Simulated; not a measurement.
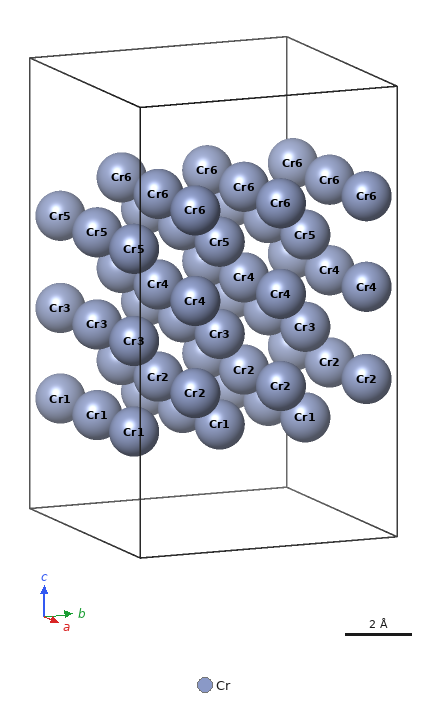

**Figure 1.** The input geometry (spheres-only view of the 3 × 3 repeat of the cell, with the vacuum cut short, seen slightly off an axis; atoms are numbered from 1 in the order of the input). An atom can appear more than once, as a periodic image.

## Single-point calculation, with input and output: Cr

- system: Cr (slab, 6 atoms in the cell)
- method: DFT, PBE, PAW with the program's default frozen-core files, scalar-relativistic, spin-polarised

It belongs to a series of runs on one base structure; here: field of 0.5 V/A along the normal, PAW files. Figures and captions count atoms from 1; the log counts them from 0 in places.

The input:
```yaml
crystal:
  lattice:
    - [2.8486260768, 0.0, 0.0]
    - [0.0, 2.8486260768, 0.0]
    - [0.0, 0.0, 23.1216]
  atoms:
    - { symbol: Cr, position: [0.25, 0.25, 0.3478403156], spin: 2.0 }
    - { symbol: Cr, position: [0.75, 0.75, 0.4059440796], spin: 2.0 }
    - { symbol: Cr, position: [0.25, 0.25, 0.4698855491], spin: 2.0 }
    - { symbol: Cr, position: [0.75, 0.75, 0.5301144141], spin: 2.0 }
    - { symbol: Cr, position: [0.25, 0.25, 0.5940559247], spin: 2.0 }
    - { symbol: Cr, position: [0.75, 0.75, 0.6521597168], spin: 2.0 }
magnetization:
  spin_polarized: true
kpoints:
  mp_grid: { grid: [14, 14, 1] }
scf:
  occupations: { method: fermi_dirac, width: 0.1 }
hamiltonian:
  xc: pbe
  pseudopotentials: { kind: paw }
output:
  forces: true
  stress: true
  eigenvalues: true
efield:
  axis: 3
  amplitude: 0.5
  dipole_correction: true
```

Run on 3 threads of Arm Neoverse V2, 24 GiB of memory available, shared host.

Launched with:
```bash
dft run input.yaml --threads 3 --pin off --max-ram 9216MiB --backend cpu --events-out ev --progress --plain --runs-dir out
```

The program's output:
```
Engine: dft, aarch64-unknown-linux-gnu
Pseudopotentials: kind: paw
Pseudopotential: Cr, paw, valence charge 14, recommended cutoff 420 eV (normal), Cr.paw
Functional definition: PBE
  parameter kappa = 0.804
  parameter beta = 0.06672455060314922
  exchange = pbe_x(kappa = kappa, mu = beta*pi^2/3)
  correlation = pbe_c(beta = beta)
Crystal: 6 atoms, lattice volume = 187.624 Å³
Basis set: ecut = 420 eV, 3689 PW (Γ), exchange–correlation on 40×40×320 points (8 copies of the dense FFT grid, shifted against one another)
Bands: 58, of which v1, the nominal top of the filled ones, is band 42 counted from 1 (41 counted from 0)
Symmetry: 8 space group operations
k-points: 36 of 196
Non-local potential: Cr, projectors of the file, l = 0: 3, l = 1: 2, l = 2: 3, l = 3: 1
PAW form: soft (Blöchl's): semilocal exchange-correlation on the pseudo side does not see the compensation charge
PAW one-centre angular grid: Cr, 590 points (default); XC on 64 Gauss nodes
Initial density: superposition of atomic densities (neutral atoms: chi_scale 0, normalization atom, screened)
Starting moments: Σ|m| = 12 μB on 6 of 6 sites
Initial wavefunctions: pseudopotential atomic-orbital guess
Functional: x = pbe(κ = 0.804, μ = 0.2195149727645171), c = pbe(β = 0.06672455060314922)
SCF iter   1: F=—  HF=-20278.716005 eV  |F-HF|=—  |Δ(HF+E_count)|=         —  Δρ=1.41e-1 (↑1.41e-1 ↓5.62e-2)  dr2=4.51e1  dr2_m=1.23e1  M=1.915 μB ∫|m|=2.001 μB  β_m=0.36  ethr=3.10e-3  p=0.284 e·Å  D=2.74e-1 V/Å  ΔV_dip=-6.34 eV  dr2_dipole=4.50e-1  V_vac-E_F(+/−)=8.71/4.94 eV  ⟨swp⟩=9.5  Hψ=19765  notcnv=0
Mixer restart at iter 1: flushing history
efield: sawtooth ramp at fractional position 0.9500 (placed from the atoms, in the widest stretch of the axis that holds none; the zero of the levels goes with the place), width 0.1000; the density the first Hamiltonian is built on has a dipole p = 0.284 e·Å; the dipole correction subtracts the counter field D = 2.74e-1 V/Å, which shifts the + side's vacuum level by -6.34 eV against the − side's; the planar-averaged density in the ramp window peaks in size at 1.7e-3 e/Å³
preconditioner: auto → LDOS  [metal: Δε(μ)=0.006 eV  Ē_g=4.896 eV  σ=0.100 eV  W_gap=0.02  n_scr=44 (ndim 8)  ℏωp=16.3 eV  f_vac=0.545  D(μ)=6.58/eV (n_scr^D=54)]
spin=Collinear: LDOS preconditioning applied to the charge; magnetization (m = ρ↑ − ρ↓) channel mixes plain (no charge-response kernel on spin).
SCF iter   2: F=—  HF=-20265.189364 eV  |F-HF|=—  |Δ(HF+E_count)|=    1.35e1  Δρ=6.51e-2 (↑6.51e-2 ↓5.28e-2)  dr2=6.96e0  dr2_m=5.28e0  M=2.468 μB ∫|m|=3.367 μB  β_m=0.41  ethr=3.10e-3  p=0.267 e·Å  D=2.57e-1 V/Å  ΔV_dip=-5.95 eV  dr2_dipole=1.59e-1  V_vac-E_F(+/−)=7.69/3.56 eV  ⟨swp⟩=3.1  Hψ=11194  notcnv=0  defer=3
density mixer auto → msr1: a metal under ldos (density of states about μ 2.84 of a free-electron gas's, 44 screened modes)
SCF iter   3: F=—  HF=-20263.333235 eV  |F-HF|=—  |Δ(HF+E_count)|=    1.86e0  Δρ=3.19e-2 (↑3.09e-2 ↓3.19e-2)  dr2=2.46e-1  dr2_m=1.62e0  M=2.836 μB ∫|m|=4.838 μB  β_m=0.63  ethr=3.10e-3  p=0.250 e·Å  D=2.41e-1 V/Å  ΔV_dip=-5.57 eV  dr2_dipole=1.41e-3  V_vac-E_F(+/−)=6.74/2.24 eV  ⟨swp⟩=2.4  Hψ=7150  notcnv=0
SCF iter   4: F=—  HF=-20263.224980 eV  |F-HF|=—  |Δ(HF+E_count)|=   1.08e-1  Δρ=1.62e-2 (↑1.62e-2 ↓1.54e-2)  dr2=7.50e-2  dr2_m=4.10e-1  M=3.140 μB ∫|m|=6.499 μB  β_m=0.81  ethr=2.93e-4  p=0.242 e·Å  D=2.34e-1 V/Å  ΔV_dip=-5.40 eV  dr2_dipole=1.04e-3  V_vac-E_F(+/−)=6.19/1.54 eV  ⟨swp⟩=3.3  Hψ=9253  notcnv=0
SCF iter   5: F=—  HF=-20263.206011 eV  |F-HF|=—  |Δ(HF+E_count)|=   1.90e-2  Δρ=5.43e-3 (↑5.43e-3 ↓2.82e-3)  dr2=4.18e-2  dr2_m=2.31e-2  M=3.452 μB ∫|m|=7.636 μB  β_m=0.89  ethr=8.93e-5  p=0.250 e·Å  D=2.41e-1 V/Å  ΔV_dip=-5.57 eV  dr2_dipole=1.53e-3  V_vac-E_F(+/−)=6.01/1.53 eV  ⟨swp⟩=2.8  Hψ=8026  notcnv=0
SCF iter   6: F=—  HF=-20263.195474 eV  |F-HF|=—  |Δ(HF+E_count)|=   1.05e-2  Δρ=2.38e-3 (↑2.38e-3 ↓1.46e-3)  dr2=1.65e-2  dr2_m=3.53e-3  M=3.454 μB ∫|m|=7.679 μB  β_m=0.74  ethr=4.98e-5  p=0.249 e·Å  D=2.40e-1 V/Å  ΔV_dip=-5.54 eV  dr2_dipole=1.43e-4  V_vac-E_F(+/−)=6.03/1.52 eV  ⟨swp⟩=2.6  Hψ=8653  notcnv=0  defer=2
SCF iter   7: F=—  HF=-20263.189512 eV  |F-HF|=—  |Δ(HF+E_count)|=   5.96e-3  Δρ=4.39e-4 (↑4.24e-4 ↓4.39e-4)  dr2=8.76e-4  dr2_m=1.54e-4  M=3.481 μB ∫|m|=7.684 μB  β_m=0.71  ethr=1.97e-5  p=0.247 e·Å  D=2.39e-1 V/Å  ΔV_dip=-5.52 eV  dr2_dipole=2.90e-5  V_vac-E_F(+/−)=6.04/1.50 eV  ⟨swp⟩=3.0  Hψ=8207  notcnv=0  defer=2
SCF iter   8: F=—  HF=-20263.189497 eV  |F-HF|=—  |Δ(HF+E_count)|=   1.48e-5  Δρ=4.18e-4 (↑4.18e-4 ↓3.68e-4)  dr2=1.95e-4  dr2_m=2.18e-4  M=3.491 μB ∫|m|=7.711 μB  β_m=0.71  ethr=1.04e-6  p=0.247 e·Å  D=2.38e-1 V/Å  ΔV_dip=-5.50 eV  dr2_dipole=1.07e-5  V_vac-E_F(+/−)=6.03/1.47 eV  ⟨swp⟩=2.7  Hψ=7963  notcnv=0  defer=2
SCF iter   9: F=—  HF=-20263.189479 eV  |F-HF|=—  |Δ(HF+E_count)|=   1.83e-5  Δρ=1.40e-4 (↑1.23e-4 ↓1.40e-4)  dr2=3.85e-5  dr2_m=2.24e-5  M=3.498 μB ∫|m|=7.732 μB  β_m=0.71  ethr=2.32e-7  p=0.246 e·Å  D=2.37e-1 V/Å  ΔV_dip=-5.48 eV  dr2_dipole=7.78e-13  V_vac-E_F(+/−)=6.02/1.45 eV  ⟨swp⟩=2.6  Hψ=6962  notcnv=0  defer=2
SCF iter  10: F=—  HF=-20263.189484 eV  |F-HF|=—  |Δ(HF+E_count)|=   5.05e-6  Δρ=1.04e-4 (↑1.04e-4 ↓9.06e-5)  dr2=1.32e-5  dr2_m=1.29e-5  M=3.501 μB ∫|m|=7.742 μB  β_m=0.75  ethr=4.59e-8  p=0.246 e·Å  D=2.37e-1 V/Å  ΔV_dip=-5.48 eV  dr2_dipole=2.75e-7  V_vac-E_F(+/−)=6.02/1.45 eV  ⟨swp⟩=2.9  Hψ=7605  notcnv=0  defer=2
SCF iter  11: F=—  HF=-20263.189484 eV  |F-HF|=—  |Δ(HF+E_count)|=   3.23e-7  Δρ=7.98e-5 (↑7.98e-5 ↓6.29e-5)  dr2=3.80e-6  dr2_m=7.75e-6  M=3.502 μB ∫|m|=7.742 μB  β_m=0.88  ethr=1.57e-8  p=0.245 e·Å  D=2.37e-1 V/Å  ΔV_dip=-5.47 eV  dr2_dipole=9.36e-10  V_vac-E_F(+/−)=6.02/1.44 eV  ⟨swp⟩=2.7  Hψ=7502  notcnv=0  defer=2
SCF iter  12: F=—  HF=-20263.189483 eV  |F-HF|=—  |Δ(HF+E_count)|=   5.59e-7  Δρ=4.88e-5 (↑4.88e-5 ↓4.42e-5)  dr2=2.19e-6  dr2_m=3.20e-6  M=3.502 μB ∫|m|=7.741 μB  β_m=0.94  ethr=4.53e-9  p=0.245 e·Å  D=2.37e-1 V/Å  ΔV_dip=-5.47 eV  dr2_dipole=7.41e-9  V_vac-E_F(+/−)=6.02/1.44 eV  ⟨swp⟩=3.0  Hψ=8616  notcnv=0  defer=2
SCF iter  13: F=—  HF=-20263.189482 eV  |F-HF|=—  |Δ(HF+E_count)|=   7.57e-7  Δρ=1.64e-5 (↑1.64e-5 ↓1.59e-5)  dr2=1.17e-6  dr2_m=1.76e-7  M=3.502 μB ∫|m|=7.742 μB  β_m=0.91  ethr=2.61e-9  p=0.245 e·Å  D=2.36e-1 V/Å  ΔV_dip=-5.47 eV  dr2_dipole=9.56e-9  V_vac-E_F(+/−)=6.02/1.44 eV  ⟨swp⟩=2.7  Hψ=8081  notcnv=0  defer=2
SCF iter  14: F=—  HF=-20263.189482 eV  |F-HF|=—  |Δ(HF+E_count)|=   4.32e-8  Δρ=1.36e-5 (↑1.36e-5 ↓1.01e-5)  dr2=4.17e-7  dr2_m=1.53e-7  M=3.502 μB ∫|m|=7.742 μB  β_m=0.89  ethr=1.39e-9  p=0.245 e·Å  D=2.36e-1 V/Å  ΔV_dip=-5.47 eV  dr2_dipole=1.44e-9  V_vac-E_F(+/−)=6.02/1.44 eV  ⟨swp⟩=3.0  Hψ=8367  notcnv=0  defer=2
SCF iter  15: F=—  HF=-20263.189482 eV  |F-HF|=—  |Δ(HF+E_count)|=   7.21e-8  Δρ=4.41e-6 (↑3.68e-6 ↓4.41e-6)  dr2=6.21e-8  dr2_m=1.75e-8  M=3.502 μB ∫|m|=7.741 μB  β_m=0.81  ethr=4.96e-10  p=0.245 e·Å  D=2.37e-1 V/Å  ΔV_dip=-5.47 eV  dr2_dipole=1.36e-10  V_vac-E_F(+/−)=6.02/1.44 eV  ⟨swp⟩=3.1  Hψ=8214  notcnv=0  defer=2
SCF iter  16: F=-20263.189482 eV  HF=-20263.189482 eV  |F-HF|=2.27e-8  |Δ(HF+E_count)|=   3.30e-9  Δρ=1.42e-6 (↑1.29e-6 ↓1.42e-6)  dr2=2.42e-8  dr2_m=6.66e-10  M=3.502 μB ∫|m|=7.741 μB  ethr=7.39e-11  p=0.245 e·Å  D=2.37e-1 V/Å  ΔV_dip=-5.47 eV  dr2_dipole=1.35e-9  V_vac-E_F(+/−)=6.02/1.44 eV  ⟨swp⟩=4.5  Hψ=17141  notcnv=0
SCF 1 converged in 16 iterations: F = -20263.189482 eV  dr2 = 2.42e-8
  greatest PAW one-centre occupation: 1.000 electrons in one spin orbital (limit 2), on the Cr atom at site 2 (counted from 0), in its partial waves of l = 0
```

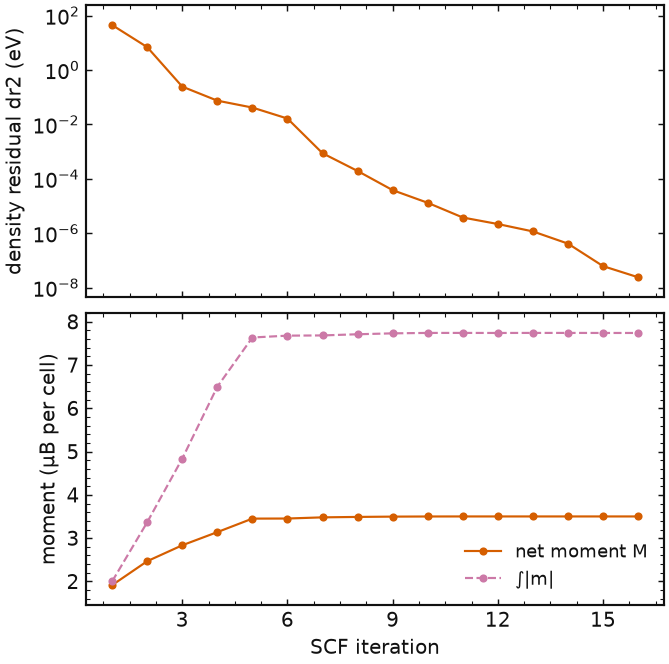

**Figure 2.** Convergence of the self-consistent field: density residual dr2 and magnetic moment against the SCF iteration. The residual falls at every step. The net moment goes from 1.9 to 3.5 μB per cell.

```
WARN: an SCF from antiferromagnetic starting moments (-2.30, 2.00, -2.00, 2.00, -2.00, 2.31 Bohr magnetons, atom by atom) was not made, by what the run has read of turns of its moments that order reads lower: the deck asks for what bars it, or types moments that do (magnetization.spin_polarized, in the input reference, names some of the keys), or the run goes by scf.lower_state_search: light, the default, which as a rule tries one only behind a close that has lost an order of both signs, or on which an open d or half-filled 4f shell of a PAW file has lost a moment that was set nearer to Hund's than to what is left; or, under a Hubbard U, one that names an f shell that the input leaves bare beside given moments, or a larger moment for a shell of low spin that is given one. standard, with a start from the atoms, tries one behind each close (in a relaxation, ahead of its steps or at their end). To set out from that order, type those moments (crystal.atoms[].spin; where shells were raised to Hund's moment, beside crystal.symmetry.detect: false) under scf.lower_state_search: light. The bands of the close that named these starting moments, or of the one ahead of a search that led to it (under cold or Methfessel-Paxton smearing those of the Gaussian ahead of it) read a cost of -117.58 meV for the turn to them, carried on from a small turn (-117.58 by the pairs of d shells alone)
SCF converged after 16 iterations
Magnetization: 3.5018 μB (43.7509 up, 40.2491 down)
Absolute magnetization: 7.7414 μB (∫|ρ↑−ρ↓|, with the PAW one-centre terms)
Spin contamination: 1.1062 ħ² per cell (⟨S²⟩ above its minimum at these occupations)
Per-site moments (μB) at R_I (Å): [(2.137489121050311, 0.9987440690419779), (-0.9395361674190704, 0.9987440690419779), (0.22728160133778202, 1.0101312123740163), (0.2469583780515488, 1.0101312123740163), (-0.9662471584648489, 0.9987442177519592), (2.1461319740923943, 0.9987442177519592)]
Free energy (F): -20263.189482 eV
Harris-Foulkes:  -20263.189482 eV  (|F-HF|=2.27e-8)
Internal energy: -20262.989973 eV  (E = F + TS)
E sigma→0 (E₀):  -20263.089728 eV
Entropy (-TS):   -0.199509 eV (-33.251 meV/atom)
Fermi energy:    4.931230 eV
Dipole field:    D = 0.236584 V/Å  (p = 0.245309 e·Å, saw-weighted, corrected)
Work function:   not extracted (applied field tilts the vacuum); planar V_es + V_field profile in the machine report
Levels:          The Fermi level and band energies are counted from a zero that moves with the ramp; work functions are not
--- Per-component energies (eV) ---
  E_band       = -2074.716366
  E_kinetic    = 2057.126384
  E_local      = -129110.037785  (includes V_loc(G=0)·N_el)
  E_nonlocal   = 480.367560
  E_hartree    = 63505.116523
  E_xc         = -836.333398
  E_vxc        = -1066.619941  (∫ρ·V_xc dr)
  E_paw        = -7175.700629  (= ΣΔE_a)
  E_vpaw       = -1445.699601  (= ΣTr[D̂ρ^β])
  E_aug_tail   = 0.001984  (compensation charges beyond the density's cutoff)
  E_efield     = -0.093636  (sawtooth field / dipole correction)
  E_vefield    = -0.064626  (∫n·V_field dr)
  E_ewald      = 50816.563024
  E_smearing   = -0.199509  (= −TS)
  E_closure    = -0.000000  (closes the sum)
  Σ components = -20263.189482   (vs F -20263.189482, Δ=0.00e0)
--- Forces (eV/Å), atoms counted from 1 ---
  atom   1  Cr     0.00000000     0.00000000     0.00404261
  atom   2  Cr    -0.00000000     0.00000000    -0.00269994
  atom   3  Cr    -0.00000000     0.00000000    -0.00459024
  atom   4  Cr     0.00000000     0.00000000    -0.00821375
  atom   5  Cr    -0.00000000     0.00000000     0.00247470
  atom   6  Cr    -0.00000000     0.00000000     0.00897420
  max |Σ_I F_I| component: 1.24e-5 eV/Å
--- Stress (GPa, compression-positive) ---
       -0.239591       0.000000       0.000000
        0.000000      -0.239591       0.000000
        0.000000       0.000000       0.023242
  P = ⅓ Tr σ = -0.1520 GPa (-1.520 kbar)
--- Band table (eV; the first three rows and the last of 72) ---
  k-point 0 ↑: bands = ["-67.6557", "-67.6410", "-67.0189", "-66.8286", "-66.1689", "-66.1593", "-39.1772", "-39.1559", "-38.8816", "-38.8816", "-38.8699", "-38.8699", "-38.4711", "-38.3719", "-38.3719", "-38.1936", "-38.0387", "-38.0387", "-37.4741", "-37.4506", "-37.4506", "-37.4378", "-37.4378", "-37.4306", "-2.5550", "-1.4040", "0.0606", "0.7916", "0.8658", "1.1757", "1.3115", "1.3329", "2.1050", "3.6775", "3.8475", "3.9246", "3.9246", "3.9451", "3.9451", "3.9857", "3.9857", "4.0610", "4.1175", "4.3613", "4.7484", "4.7484", "4.7826", "5.0537", "5.8186", "5.9768", "6.0781", "6.0781", "6.3101", "6.7994", "6.9688", "7.0073", "7.0073", "7.0472"]
  k-point 1 ↑: bands = ["-67.6545", "-67.6399", "-67.0154", "-66.8298", "-66.1688", "-66.1592", "-39.1779", "-39.1567", "-38.8906", "-38.8796", "-38.8789", "-38.8679", "-38.4733", "-38.3932", "-38.3662", "-38.1804", "-38.0470", "-38.0407", "-37.4684", "-37.4588", "-37.4523", "-37.4454", "-37.4400", "-37.4263", "-2.4463", "-1.3072", "0.1367", "0.8474", "0.9266", "1.2154", "1.3284", "1.4100", "2.1257", "3.5761", "3.6779", "3.7604", "3.8068", "3.8291", "3.9589", "3.9639", "4.1340", "4.1610", "4.2544", "4.3393", "4.4371", "4.9050", "5.1546", "5.1692", "5.6538", "5.8412", "5.9961", "6.2693", "6.4365", "6.7546", "6.8141", "6.8744", "7.0996", "7.2207"]
  k-point 2 ↑: bands = ["-67.6513", "-67.6366", "-67.0053", "-66.8334", "-66.1687", "-66.1591", "-39.1803", "-39.1591", "-38.9155", "-38.9038", "-38.8740", "-38.8622", "-38.4816", "-38.4404", "-38.3495", "-38.1564", "-38.0676", "-38.0470", "-37.4763", "-37.4703", "-37.4570", "-37.4480", "-37.4463", "-37.4210", "-2.1279", "-1.0290", "0.3407", "0.9929", "1.1114", "1.2717", "1.3474", "1.6526", "2.2598", "3.3525", "3.4862", "3.5309", "3.6353", "3.6514", "3.8807", "3.9229", "3.9491", "4.2438", "4.4161", "4.4273", "4.5579", "5.1922", "5.3868", "5.4512", "5.4612", "5.8234", "5.8474", "6.2026", "6.5396", "6.6438", "6.7281", "6.8091", "7.1875", "7.3027"]
  k-point 35 ↓: bands = ["-67.1908", "-67.1722", "-66.6314", "-66.6203", "-65.2737", "-65.2690", "-38.7880", "-38.7880", "-38.7401", "-38.7401", "-38.5177", "-38.5038", "-38.2451", "-38.2451", "-38.0053", "-37.9951", "-37.7926", "-37.7926", "-36.7376", "-36.7242", "-36.6971", "-36.6971", "-36.6953", "-36.6953", "0.7961", "0.8034", "1.7158", "1.7235", "2.2946", "2.2946", "2.3654", "2.3654", "2.9054", "2.9054", "3.2058", "3.2084", "3.7757", "3.7757", "4.8258", "4.8258", "6.0407", "6.0577", "6.1015", "6.1086", "6.2721", "6.2748", "6.5616", "6.5698", "6.8523", "6.8523", "6.9124", "6.9177", "7.7186", "7.7186", "7.8394", "7.8408", "10.1278", "10.1278"]
```

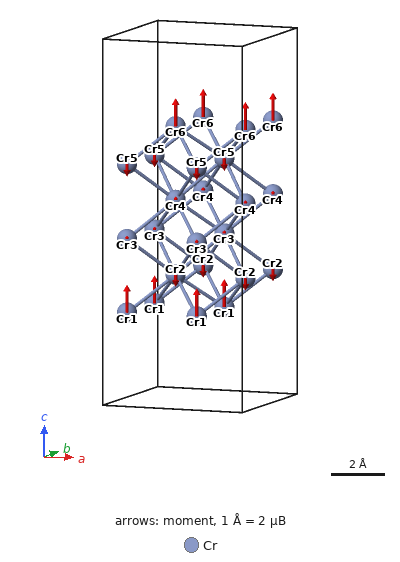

**Figure 3.** Magnetic moments of the sites as red arrows (ball-and-stick view of the 2 × 2 repeat of the cell, with the vacuum cut short, seen slightly off an axis; atoms are numbered from 1 in the order of the input); small moments hardly show. The run is collinear, so the axis drawn is arbitrary. Site moments: Cr6 (2.15 μB); Cr1 (2.14 μB); Cr5 (−0.97 μB); Cr2 (−0.94 μB); Cr4 (0.25 μB); Cr3 (0.23 μB). They are counted near the atoms and needn't add up to the moment of the cell.

Summary:

```tsv
quantity	value
outcome	converged
electrons treated	84
free energy	−20263.1895 eV
Fermi energy	4.931 eV
net moment of the cell	3.50 μB
integrated absolute moment	7.74 μB
largest force (length of the vector)	0.009 eV/Å
wall time	77 s (CPU time 3.1 min)
peak memory	0.81 GiB
```

Remarks:

The electronic state found may not be the lowest one. The program warns: another magnetic order may lie lower.
